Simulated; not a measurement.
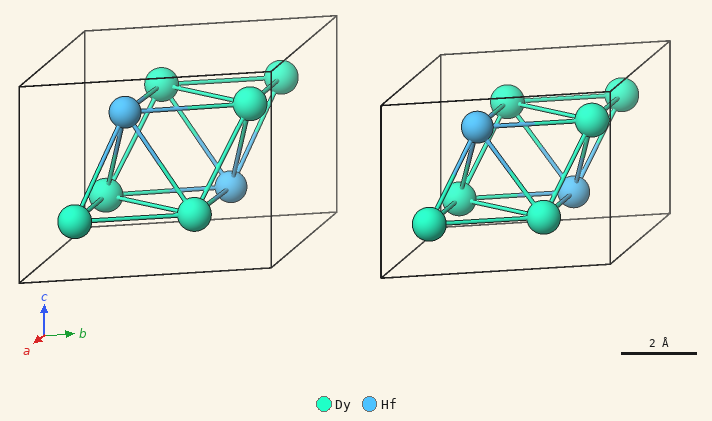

Two geometries of solid Dy$_{3}$Hf (a generated structure, set up in P6_3/mmc) (coarse preliminary run), drawn at one scale. One is the start of a relaxation, the other its converged end. A ball-and-stick model of the cell of the calculation, seen slightly off an axis.

Level of theory: DFT PBE, scalar-relativistic, plane waves, PAW; 4f electrons in the core of a trivalent norm-conserving potential. (plane-wave cutoff 630 eV; k-point mesh 3 × 3 × 4; occupations gaussian; smearing width 0.1 eV; no spin polarisation; cell and atoms relaxed; force threshold 0.04 eV/Å; at most 70 steps)

Which of the two is the end point?

Answer. The left one is the relaxed one. Over 6 accepted moves (8 points after the start) the energy falls by 573 meV per atom. The largest force component goes from 0.43 to 0.0015 eV/Å. Pressure: 28.58 GPa at the start and −0.07 GPa at the end. The SCF was repeated twice at an unchanged geometry on a basis and grid sized afresh for the cell, which shifted the energy by 29.7 meV per atom at most. The largest moves relative to the cell, 0.098 Å, are those of Dy atoms. Hf stays in place. Cell: a = b 6.371 → 7.008 Å (+10.0 %), c 4.744 → 5.396 Å (+13.8 %). Volume +37.6 %. Some distances before and after: Dy–Dy 3.192 → 3.681 Å, Dy–Dy 3.004 → 3.435 Å, Dy–Hf 3.186 → 3.505 Å, Dy–Hf 2.999 → 3.312 Å. The space group stays P6_3/mmc (No. 194). Cost: 5.8 min on 1 thread of Intel(R) Xeon(R) Processor @ 2.50GHz (Skylake/Cascade Lake), on a shared host, peak memory 0.68 GiB.
